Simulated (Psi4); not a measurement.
SiH2: property calculation

- system: SiH2, SMILES [SiH2]
- method: CAM-B3LYP/def2-TZVPPD, RKS (Psi4 1.11)

The geometry comes from this level: PBE0-D4/def2-TZVP.

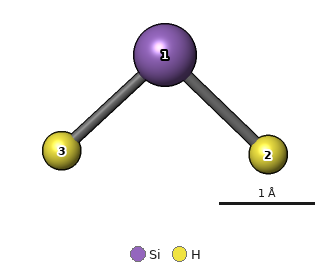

Fig. 1: The structure as given in the input (ball-and-stick view, seen at a tilt; atoms are numbered from 1 in the order of the input).

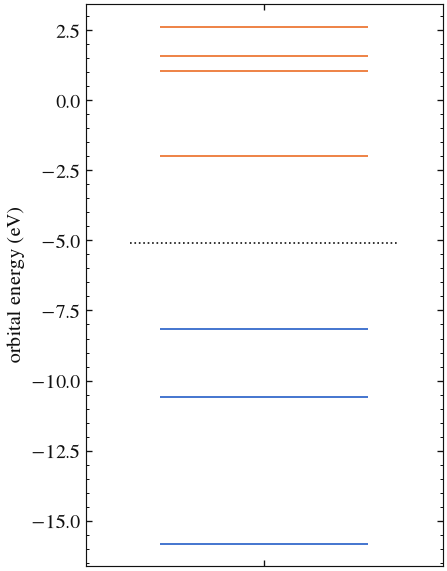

Fig. 2: Orbital energies near the frontier; the dotted line parts filled from empty levels, and levels within 0.02 eV of each other stand side by side. Highest filled −8.17 eV, lowest empty −1.98 eV, 6.19 eV apart.

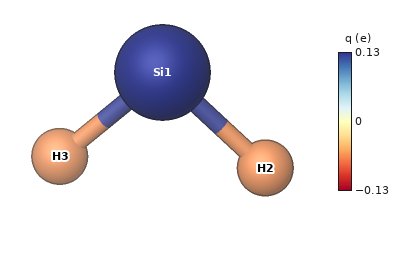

Fig. 3: Mulliken charges, as the colour of each atom (ball-and-stick view, seen at a tilt; atoms are numbered from 1 in the order of the input; Mulliken charges depend strongly on the basis). By element: Si +0.13 and H −0.06 e.

The input and output of the run follow.

Input file (calc.inp)
```
memory 1.6 GB

molecule geom {
  0 1
  Si    -0.491200     0.468600    -0.213600
  H      0.840300     0.578600     0.522500
  H     -0.349100    -1.047200    -0.308900
  symmetry c1
}

set globals {
  reference            rks
  puream               true
  scf_type             pk
  dft_radial_points    99
  dft_spherical_points 590
}

e, wfn = energy('cam-b3lyp/def2-TZVPPD', return_wfn=True)
oeprop(wfn, 'DIPOLE', 'QUADRUPOLE', 'MULLIKEN_CHARGES', 'LOWDIN_CHARGES')
print_variables()
```

Command:
```bash
psi4 -i calc.inp -o calc.out -n 1
```

What the program printed
```
Psi4 1.11 release

   => Loading Basis Set <=

    Name: DEF2-TZVPPD
    Role: ORBITAL
    Keyword: BASIS

         ---------------------------------------------------------
                                   SCF
                              RKS Reference
                        1 Threads,   1525 MiB Core
         ---------------------------------------------------------

  ==> Geometry <==

    Molecular point group: c1
    Full point group: Cs

    Geometry (in Angstrom), charge = 0, multiplicity = 1:

       Center              X                  Y                   Z               Mass
    ------------   -----------------  -----------------  -----------------  -----------------
         SI          -0.053788723294     0.047473989026    -0.000000000000    27.976926534650
         H            1.467596978103     0.158022655166     0.000000000000     1.007825032230
         H            0.025562163477    -1.475886630383    -0.000000000000     1.007825032230

  Running in c1 symmetry.

  Rotational constants: A =      7.86762  B =      7.04414  C =      3.71657 [cm^-1]
  Rotational constants: A = 235865.19038  B = 211177.93898  C = 111419.95372 [MHz]
  Nuclear repulsion =    9.956246036569164

  Charge       = 0
  Multiplicity = 1
  Electrons    = 16
  Nalpha       = 8
  Nbeta        = 8

  ==> Algorithm <==

  SCF Algorithm Type is PK.
  DIIS enabled.
  MOM disabled.
  Fractional occupation disabled.
  Guess Type is SAD.
  Energy threshold   = 1.00e-06
  Density threshold  = 1.00e-06
  Integral threshold = 1.00e-12

  ==> Primary Basis <==

  Basis Set: DEF2-TZVPPD
    Blend: DEF2-TZVPPD
    Number of shells: 30
    Number of basis functions: 82
    Number of Cartesian functions: 91
    Spherical Harmonics?: true
    Max angular momentum: 3

  ==> DFT Potential <==

   => LibXC <=

    Version 7.1.2

   => Composite Functional: CAM-B3LYP <=

    CAM-B3LYP Hyb-GGA Exchange-Correlation Functional

    Deriv               =              1
    GGA                 =           TRUE
    Meta                =          FALSE

    Exchange Hybrid     =           TRUE
    MP2 Hybrid          =          FALSE

   => Exchange Functionals <=

    0.3500         Becke 88 [omega = 0.3300]
    0.4600   Short-range recipe for B88 functional - erf [omega = 0.3300]

   => Exact (HF) Exchange <=

    0.4600            HF,LR [omega = 0.3300]
    0.1900               HF

   => Correlation Functionals <=

    0.1900   Vosko, Wilk & Nusair (VWN5)
    0.8100   Lee, Yang & Parr

   => LibXC Density Thresholds  <==

    XC_HYB_GGA_XC_CAM_B3LYP:  1.00E-14

   => Molecular Quadrature <=

    Radial Scheme          =       TREUTLER
    Pruning Scheme         =           NONE
    Nuclear Scheme         =       TREUTLER

    Blocking Scheme        =         OCTREE
    BS radius alpha        =              1
    Pruning alpha          =              1
    Radial Points          =             99
    Spherical Points       =            590
    Total Points           =         170176
    Total Blocks           =           1315
    Max Points             =            256
    Max Functions          =             82
    Weights Tolerance      =       1.00E-15

  ==> Integral Setup <==

  Using in-core PK algorithm.
   Calculation information:
      Number of atoms:                   3
      Number of AO shells:              30
      Number of primitives:             47
      Number of atomic orbitals:        91
      Number of basis functions:        82

      Integral cutoff                 1.00e-12
      Number of threads:                 1

  Performing in-core PK
  Using 17375718 doubles for integral storage.
  We computed 108345 shell quartets total.
  Whereas there are 108345 unique shell quartets.

  Computing range-separated integrals for PK
  We computed 108345 wK shell quartets total.
  Whereas there are 108345 wK unique shell quartets.

  ==> DiskJK: Disk-Based J/K Matrices <==

    J tasked:                  Yes
    K tasked:                  Yes
    wK tasked:                 Yes
    Omega:               3.300E-01
    Memory [MiB]:              766
    Schwarz Cutoff:          1E-12

  Cached 100.0% of DFT collocation blocks in 0.370 [GiB].

  Minimum eigenvalue in the overlap matrix is 1.1688984666E-03.
  Reciprocal condition number of the overlap matrix is 2.1200633017E-04.
    Using symmetric orthogonalization.

  ==> Pre-Iterations <==

  SCF Guess: Superposition of Atomic Densities via on-the-fly atomic UHF (no occupation information).

   -------------------------
    Irrep   Nso     Nmo
   -------------------------
     A         82      82
   -------------------------
    Total      82      82
   -------------------------

  ==> Iterations <==

                        Total Energy        Delta E     RMS |[F,P]|

   @RKS iter SAD:  -290.14140359106614   -2.90141e+02   0.00000e+00
   @RKS iter   1:  -290.60381097607859   -4.62407e-01   3.08237e-03 DIIS/ADIIS
   @RKS iter   2:  -290.61696663332310   -1.31557e-02   1.55474e-03 DIIS/ADIIS
   @RKS iter   3:  -290.61945518824939   -2.48855e-03   5.58596e-05 DIIS
   @RKS iter   4:  -290.61948578472135   -3.05965e-05   1.64930e-05 DIIS
   @RKS iter   5:  -290.61948869366870   -2.90895e-06   4.17111e-06 DIIS
   @RKS iter   6:  -290.61948879315690   -9.94882e-08   6.59205e-07 DIIS
  Energy and wave function converged.

  ==> Post-Iterations <==

   Electrons on quadrature grid:
      Ntotal   =   16.0000001183 ; deviation = 1.183e-07

    Orbital Energies [Eh]
    ---------------------

    Doubly Occupied:

       1A    -66.209116     2A     -5.368125     3A     -3.732332
       4A     -3.723685     5A     -3.720907     6A     -0.581395
       7A     -0.389634     8A     -0.300251

    Virtual:

       9A     -0.072930    10A      0.038829    11A      0.058776
      12A      0.096415    13A      0.109236    14A      0.110999
      15A      0.111967    16A      0.125553    17A      0.135042
      18A      0.200619    19A      0.211578    20A      0.234077
      21A      0.265512    22A      0.271951    23A      0.280749
      24A      0.302455    25A      0.352796    26A      0.370334
      27A      0.381902    28A      0.392957    29A      0.395701
      30A      0.437840    31A      0.485964    32A      0.515308
      33A      0.612037    34A      0.663129    35A      0.927653
      36A      0.962820    37A      0.965735    38A      0.973336
      39A      1.006282    40A      1.041652    41A      1.065423
      42A      1.086931    43A      1.098619    44A      1.133693
      45A      1.185671    46A      1.188158    47A      1.235314
      48A      1.356683    49A      1.366585    50A      1.380567
      51A      1.439905    52A      1.514718    53A      1.525925
      54A      1.623986    55A      1.787334    56A      2.768776
      57A      2.823137    58A      3.267028    59A      3.335873
      60A      3.343452    61A      3.428054    62A      3.541738
      63A      3.562726    64A      3.585986    65A      3.713422
      66A      3.746668    67A      3.786486    68A      4.036254
      69A      4.063804    70A      4.079477    71A      4.085960
      72A      4.438622    73A      4.526170    74A      4.542406
      75A      4.546017    76A      4.556753    77A      4.805345
      78A      5.288563    79A      6.062377    80A      6.472694
      81A      6.655302    82A     11.153749

    Final Occupation by Irrep:
              A
    DOCC [     8 ]
    NA   [     8 ]
    NB   [     8 ]

  @RKS Final Energy:  -290.61948879315690

   => Energetics <=

    Nuclear Repulsion Energy =              9.9562460365691638
    One-Electron Energy =                -421.8200081560456738
    Two-Electron Energy =                 137.5732034132322212
    DFT Exchange-Correlation Energy =     -16.3289300869125924
    Empirical Dispersion Energy =           0.0000000000000000
    VV10 Nonlocal Energy =                  0.0000000000000000
    Total Energy =                       -290.6194887931568474

Computation Completed

Properties will be evaluated at   0.000000,   0.000000,   0.000000 [a0]

Properties computed using the SCF density matrix

 Multipole Moments:

 ------------------------------------------------------------------------------------
     Multipole            Electronic (a.u.)      Nuclear  (a.u.)        Total (a.u.)
 ------------------------------------------------------------------------------------

 L = 1.  Multiply by 2.5417464519 to convert [e a0] to [Debye]
 Dipole X            :         -1.3663478            1.3986185            0.0322707
 Dipole Y            :          1.2059679           -1.2344223           -0.0284544
 Dipole Z            :         -0.0000000            0.0000000           -0.0000000
 Magnitude           :                                                    0.0430238

 ------------------------------------------------------------------------------------

	total time  =          4 seconds =       0.07 minutes

Properties will be evaluated at   0.000000,   0.000000,   0.000000 [a0]
OEProp: No title given, name of density matrix used for the following properties is 'SCF density'

 Multipole Moments:

 ------------------------------------------------------------------------------------
     Multipole            Electronic (a.u.)      Nuclear  (a.u.)        Total (a.u.)
 ------------------------------------------------------------------------------------

 L = 1.  Multiply by 2.5417464519 to convert [e a0] to [Debye]
 Dipole X            :         -1.3663478            1.3986185            0.0322707
 Dipole Y            :          1.2059679           -1.2344223           -0.0284544
 Dipole Z            :         -0.0000000            0.0000000           -0.0000000
 Magnitude           :                                                    0.0430238

 L = 2.  Multiply by 1.3450342976 to convert [e a0^2] to [Debye ang]
 Quadrupole XX       :        -20.7382555            7.8384855          -12.8997700
 Quadrupole XY       :          0.1571773            0.5657881            0.7229654
 Quadrupole XZ       :          0.0000001            0.0000000            0.0000001
 Quadrupole YY       :        -20.6992439            7.9804922          -12.7187517
 Quadrupole YZ       :         -0.0000001            0.0000000           -0.0000001
 Quadrupole ZZ       :         -9.2406973            0.0000000           -9.2406973
 Traceless XX        :         -3.8455233            2.5654929           -1.2800304
 Traceless YY        :         -3.8065116            2.7074996           -1.0990120
 Traceless ZZ        :          7.6520349           -5.2729926            2.3790424

 ------------------------------------------------------------------------------------
  Mulliken Charges: (a.u.)
   Center  Symbol    Alpha    Beta     Spin     Total
       1    SI     6.93675  6.93675  0.00000  0.12650
       2     H     0.53162  0.53162  0.00000 -0.06324
       3     H     0.53163  0.53163  0.00000 -0.06325

   Total alpha =  8.00000, Total beta =  8.00000, Total charge = -0.00000

  Lowdin Charges: (a.u.)
   Center  Symbol    Alpha    Beta     Spin     Total
       1    SI     6.70205  6.70205  0.00000  0.59589
       2     H     0.64898  0.64898  0.00000 -0.29795
       3     H     0.64897  0.64897  0.00000 -0.29794

  Total alpha =  8.00000, Total beta =  8.00000, Total charge =  0.00000

  Variable Map:
  ----------------------------------------------------------------------------
  "CURRENT ENERGY"              =>    -290.619488793157
  "CURRENT REFERENCE ENERGY"    =>    -290.619488793157
  "DD SOLVATION ENERGY"         =>       0.000000000000
  "DFT FUNCTIONAL TOTAL ENERGY" =>    -290.619488793157
  "DFT TOTAL ENERGY"            =>    -290.619488793157
  "DFT VV10 ENERGY"             =>       0.000000000000
  "DFT XC ENERGY"               =>     -16.328930086913
  "GRID ELECTRONS ALPHA"        =>       8.000000059163
  "GRID ELECTRONS BETA"         =>       8.000000059163
  "GRID ELECTRONS TOTAL"        =>      16.000000118325
  "NUCLEAR REPULSION ENERGY"    =>       9.956246036569
  "ONE-ELECTRON ENERGY"         =>    -421.820008156046
  "PCM POLARIZATION ENERGY"     =>       0.000000000000
  "PE ENERGY"                   =>       0.000000000000
  "SCF ITERATION ENERGY"        =>    -290.619488793157
  "SCF ITERATIONS"              =>       6.000000000000
  "SCF TOTAL ENERGY"            =>    -290.619488793157
  "TWO-ELECTRON ENERGY"         =>     137.573203413232
  "XC GRID RADIAL POINTS"       =>      99.000000000000
  "XC GRID SPHERICAL POINTS"    =>     590.000000000000
  "XC GRID TOTAL POINTS"        =>  170176.000000000000

  Array Variable Map:
  ----------------------------------------------------------------------------
  "CURRENT DIPOLE"              =>       0.032270661679 ... -0.000000021241 1 by 3
  "DIPOLE"                      =>       0.032270661679 ... -0.000000021241 1 by 3
  "QUADRUPOLE"                  =>     -12.899770048243 ... -9.240697335624 1 by 6
  "SCF DIPOLE"                  =>       0.032270661679 ... -0.000000021241 1 by 3
  "SCF TOTAL ENERGIES"          =>    -290.141403591066 ... -290.619488793157 1 by 7

    Psi4 run time: 0:00:04.92
```

Key numbers

```tsv
quantity	value
outcome	converged
total energy	−290.619489 hartree
basis functions	82
HOMO	−8.17 eV
LUMO	−1.98 eV
dipole moment	0.11 D
hardware	1 thread of AMD EPYC (Zen 3), 24 GiB of memory available, shared host
wall time	6.3 s
peak memory	0.72 GiB
```
